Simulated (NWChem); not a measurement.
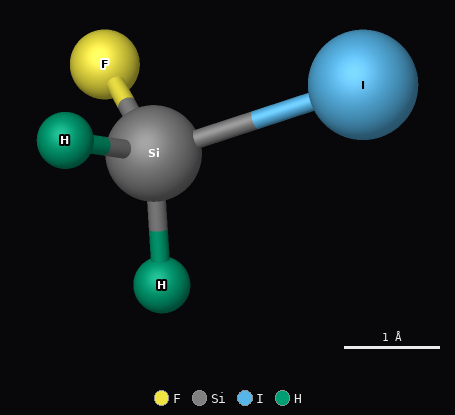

Figure 1. The structure (ball-and-stick view, seen at a tilt). Bond lengths as drawn: F–Si 1.59 Å, H–Si 1.48 Å and I–Si 2.42 Å.

Run report: SiH$_{2}$IF, single-point calculation

- system: SiH$_{2}$IF
- method: MP2/STO-3G, RHF (NWChem 7.3.0)

The program's output:
```
Northwest Computational Chemistry Package (NWChem) 7.3.0
             --------------------------------------------------------

           Job information
           ---------------

    nwchem branch   = 7.3.0
    use scalapack   = T
    input           = work.nw
    prefix          = work.
    data base       = ./work.db
    status          = startup
    nproc           =        1

           Memory information
           ------------------

    heap     =     72089594 doubles =      550.0 Mbytes
    stack    =     72089599 doubles =      550.0 Mbytes
    global   =    144179200 doubles =     1100.0 Mbytes (distinct from heap & stack)
    total    =    288358393 doubles =     2200.0 Mbytes
    verify   = yes
    hardfail = no

           Directory information
           ---------------------

  0 permanent = .
  0 scratch   = .

                                NWChem Input Module
                                -------------------

                                    FH2ISi mp2
                                    ----------

                             Geometry "geometry" -> ""
                             -------------------------

 Output coordinates in a.u. (scale by  1.000000000 to convert to a.u.)

  No.       Tag          Charge          X              Y              Z
 ---- ---------------- ---------- -------------- -------------- --------------
    1 F                    9.0000    -0.80702644    -0.45062409     2.93943119
    2 Si                  14.0000     0.23912594    -0.23916374     0.12581797
    3 I                   53.0000    -2.34299583     2.71485614    -2.22934770
    4 H                    1.0000     0.05695635    -2.75401126    -1.06886689
    5 H                    1.0000     2.85393998     0.72894296     0.23296544

      Atomic Mass
      -----------

      F                 18.998400
      Si                27.976930
      I                126.900400
      H                  1.007825

 Effective nuclear repulsion energy (a.u.)     311.8064098189

            Nuclear Dipole moment (a.u.)
            ----------------------------
        X                 Y               Z
 ---------------- ---------------- ----------------
  -125.1833574600   134.4583979500   -90.7749972600

            XYZ format geometry
            -------------------
     5
 geometry
 F                    -0.42706003    -0.23846002     1.55548011
 Si                    0.12654001    -0.12656001     0.06658001
 I                    -1.23986009     1.43664010    -1.17972008
 H                     0.03014000    -1.45736010    -0.56562004
 H                     1.51024011     0.38574003     0.12328001

 ==============================================================================
                                internuclear distances
 ------------------------------------------------------------------------------
       center one      |      center two      | atomic units |       a.u.
 ------------------------------------------------------------------------------
    2 Si               |   1 F                |     3.00925  |     3.00925
    3 I                |   2 Si               |     4.57607  |     4.57607
    4 H                |   2 Si               |     2.79015  |     2.79015
    5 H                |   2 Si               |     2.79033  |     2.79033
 ------------------------------------------------------------------------------
                         number of included internuclear distances:          4
 ==============================================================================

 ==============================================================================
                                 internuclear angles
 ------------------------------------------------------------------------------
        center 1       |       center 2       |       center 3       |  degrees
 ------------------------------------------------------------------------------
    1 F                |   2 Si               |   3 I                |   109.29
    1 F                |   2 Si               |   4 H                |   108.32
    1 F                |   2 Si               |   5 H                |   108.32
    3 I                |   2 Si               |   4 H                |   108.94
    3 I                |   2 Si               |   5 H                |   108.94
    4 H                |   2 Si               |   5 H                |   112.98
 ------------------------------------------------------------------------------
                            number of included internuclear angles:          6
 ==============================================================================

 Summary of "ao basis" -> "" (spherical)
 ------------------------------------------------------------------------------
       Tag                 Description            Shells   Functions and Types
 ---------------- ------------------------------  ------  ---------------------
 *                           STO-3G                   on all atoms

                      Basis "ao basis" -> "ao basis" (spherical)
                      -----
  [basis functions not shown]

 Summary of "ao basis" -> "ao basis" (spherical)
 ------------------------------------------------------------------------------
       Tag                 Description            Shells   Functions and Types
 ---------------- ------------------------------  ------  ---------------------
 F                           STO-3G                  3        5   2s1p
 Si                          STO-3G                  5        9   3s2p
 I                           STO-3G                 11       27   5s4p2d
 H                           STO-3G                  1        1   1s

                                 NWChem SCF Module
                                 -----------------

                                    FH2ISi mp2

  ao basis        = "ao basis"
  functions       =    43
  atoms           =     5
  closed shells   =    39
  open shells     =     0
  charge          =   0.00
  wavefunction    = RHF
  input vectors   = atomic
  output vectors  = ./work.movecs
  use symmetry    = F
  symmetry adapt  = F

 Forming initial guess at       0.0s

 Starting SCF solution at       0.2s

       Final RHF  results
       ------------------

         Total SCF energy =  -7235.554126429026
      One-electron energy = -10602.139906782344
      Two-electron energy =   3054.779370534386
 Nuclear repulsion energy =    311.806409818933

        Time for solution =      3.3s

                   NWChem MP2 Semi-direct Energy/Gradient Module
                   ---------------------------------------------

                                    FH2ISi mp2

  Basis functions       =     43
  Molecular orbitals    =     43
  Frozen core           =     24
  Frozen virtuals       =      0
  Active alpha occupied =     15
  Active beta occupied  =     15
  Active alpha virtual  =      4
  Active beta virtual   =      4
  Use MO symmetry       = F
  Use skeleton AO sym   = F

  AO/Fock/Back tols     =   1.0D-11  1.0D-11  1.0D-11

 GA uses MA = F    GA memory limited = T

 Available:
  local mem=  1.26D+08
 global mem=  1.44D+08
 local disk=  0.00D+00
   1 passes of  15:        3145728                       5301                    177031.
   1 passes of  15: M    126154731           G      144175502           F     123009003.

 Semi-direct pass number   1 of   1  for RHF alpha+beta  at        3.5s
 Done moints_semi at        4.1s
 Done maket at        4.1s
 Done multipass loop at        4.1s

          -------------------------------------------
          SCF energy               -7235.554126429026
          Correlation energy          -0.057007143338
          Singlet pairs               -0.047839256811
          Triplet pairs               -0.009167886527
          Total MP2 energy         -7235.611133572364
          -------------------------------------------

          ---------------------------------------------------
                    Spin Component Scaled (SCS) MP2
          Same spin pairs                     -0.006111924351
          Same spin scaling factor             0.333333333333
          Opposite spin pairs                 -0.050895218987
          Opposite spin scaling fact.          1.200000000000
          SCS-MP2 correlation energy          -0.063111570901
          Total SCS-MP2 energy             -7235.617237999927
          ---------------------------------------------------

 -----------------------
 Task  times  cpu:        4.0s     wall:        4.0s
 Total times  cpu:        4.1s     wall:        4.1s
```

This output came from the following input.

The input:
```
start work
title "FH2ISi mp2"
memory 2200 mb
charge 0

geometry units atomic noautosym nocenter noautoz
   F  -0.80702644 -0.45062409  2.93943119
   Si  0.23912594 -0.23916374  0.12581797
   I  -2.34299583  2.71485614 -2.22934770
   H   0.05695635 -2.75401126 -1.06886689
   H   2.85393998  0.72894296  0.23296544
end

basis spherical bse
   * library STO-3G
end

scf
   thresh 1e-08
   maxiter 80
   print low
end

mp2
   freeze core 24
   tight
end

task mp2 energy
```

Launched with:
```bash
nwchem work.nw > work.out
```

Key numbers:

- outcome: converged
- total energy: −7235.611134 hartree
- SCF energy: −7235.554126 hartree
- correlation energy: −0.057007 hartree
- basis functions: 43
- hardware: 1 thread of Intel Xeon @ 2.90GHz (Ice Lake), 16 GiB of memory available, shared host
- wall time: 4.8 s
- peak memory: 0.1 GiB
